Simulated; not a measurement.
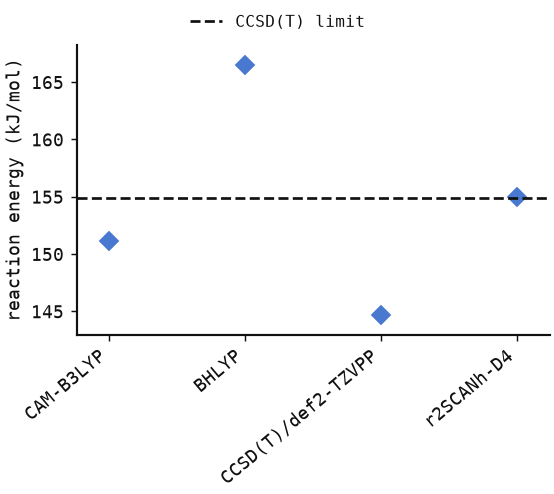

Electronic reaction energy of CdBr₂ ([Br][Cd][Br]) + NH₃ (N) → CdNH₂Br ([NH2][Cd][Br]) + HBr (Br) (SMILES in brackets) at several levels (functionals in def2-TZVPP unless a basis is named), isolated molecules at PBE0-D4 triple-zeta geometries, minima by their frequencies, no zero-point or thermal terms. The line is frozen-core CCSD(T) at the basis limit (MP2 extrapolated from triple and quadruple zeta, plus CCSD(T) less MP2 in a smaller set). No dispersion term is added to CAM-B3LYP and BHLYP. The distance of CCSD(T)/def2-TZVPP to the limit includes basis error. Core potentials past Kr. The limit lies 10.2 kJ/mol from CCSD(T)/def2-TZVPP, so the line itself is uncertain by a part of that.

What do zero-point energy and temperature add?

Zero-point change −11.7 kJ/mol; at 298.15 K and 1 bar the CCSD(T) limit plus thermal terms gives an enthalpy of reaction of 142.5 and a free energy of 138.6 kJ/mol (harmonic PBE0-D4 modes, ideal gas).

Which level comes closest to the line (CCSD(T) limit), and which misses most?

Closest r2SCANh-D4 (155.0 kJ/mol), against 154.9 kJ/mol; farthest BHLYP (166.5 kJ/mol).

Note: no scalar relativity up to krypton; outer-core shells are correlated without core-valence functions, which makes the correlated values less sure.
